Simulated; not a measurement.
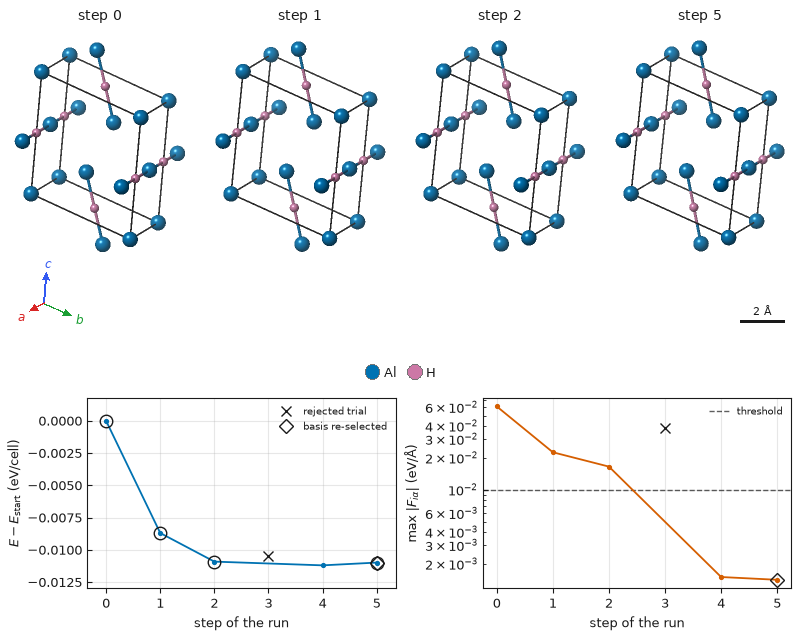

Frames of a relaxation of solid Al₂H (a generated structure, set up in P-1), marked on the history of the run. The picture is a ball-and-stick view of the cell of the calculation, seen slightly off an axis.

Level of theory: DFT PBE, scalar-relativistic, plane waves, PAW. Set-up: plane-wave cutoff 420 eV; k-point mesh 12 × 8 × 8; occupations gaussian; smearing width 0.1 eV; no spin polarisation; cell and atoms relaxed; force threshold 0.01 eV/Å; at most 80 steps.

### Describe the path.

The largest moves relative to the cell, 0.031 Å, are those of Al atoms. H stays in place. The drawn cell changes as follows: a 3.398 → 3.370 Å (−0.8 %), b 5.106 → 5.007 Å (−1.9 %), c 5.589 → 5.640 Å (+0.9 %), α 108.9° → 107.4°, β 103.5° → 103.2°, γ 92.4° → 92.9°; the volume changes by −0.9 %. Near-neighbour distances that change, for instance: Al–H 1.699 → 1.685 Å, Al–H 1.736 → 1.743 Å. The space group stays P-1 (No. 2). The energy falls by 11.0 meV per cell of the calculation in 3 accepted moves (5 points after the start). Largest force component: 0.061 eV/Å at the start, 0.0014 eV/Å at the end. The pressure goes from −0.07 to 0.00 GPa. The line search rejected the trial step at point 3 of the run, counted from 0. The SCF was repeated once at an unchanged geometry on a basis and grid sized afresh for the cell, which shifted the energy by 0.2 meV per cell of the calculation at most. Cost: 2.7 min on 1 thread of Arm Neoverse V2 (shared host), peak memory 0.68 GiB. Energy changes below include the shifts from bases selected anew. From step 0 to 1: volume −0.4 %, energy −8.7 meV per cell of the calculation. From step 1 to 2: Al atoms move most (0.02 Å), volume −0.5 %, energy −2.2 meV per cell of the calculation. From step 2 to 5: energy −0.1 meV per cell of the calculation.

```json
{"step": "0", "E − E(0), meV/atom": "0.00", "largest force component, eV/Å": "0.0610", "pressure, GPa": "-0.07", "volume, Å³/atom": "14.748", "note": ""}
{"step": "1", "E − E(0), meV/atom": "-1.45", "largest force component, eV/Å": "0.0225", "pressure, GPa": "-0.06", "volume, Å³/atom": "14.693", "note": ""}
{"step": "2", "E − E(0), meV/atom": "-1.82", "largest force component, eV/Å": "0.0165", "pressure, GPa": "0.04", "volume, Å³/atom": "14.619", "note": ""}
{"step": "3", "E − E(0), meV/atom": "-1.74", "largest force component, eV/Å": "0.0379", "pressure, GPa": "-0.12", "volume, Å³/atom": "14.631", "note": "rejected"}
{"step": "4", "E − E(0), meV/atom": "-1.87", "largest force component, eV/Å": "0.0015", "pressure, GPa": "0.00", "volume, Å³/atom": "14.616", "note": ""}
{"step": "5", "E − E(0), meV/atom": "-1.83", "largest force component, eV/Å": "0.0014", "pressure, GPa": "0.00", "volume, Å³/atom": "14.616", "note": "same geometry, new basis"}
```
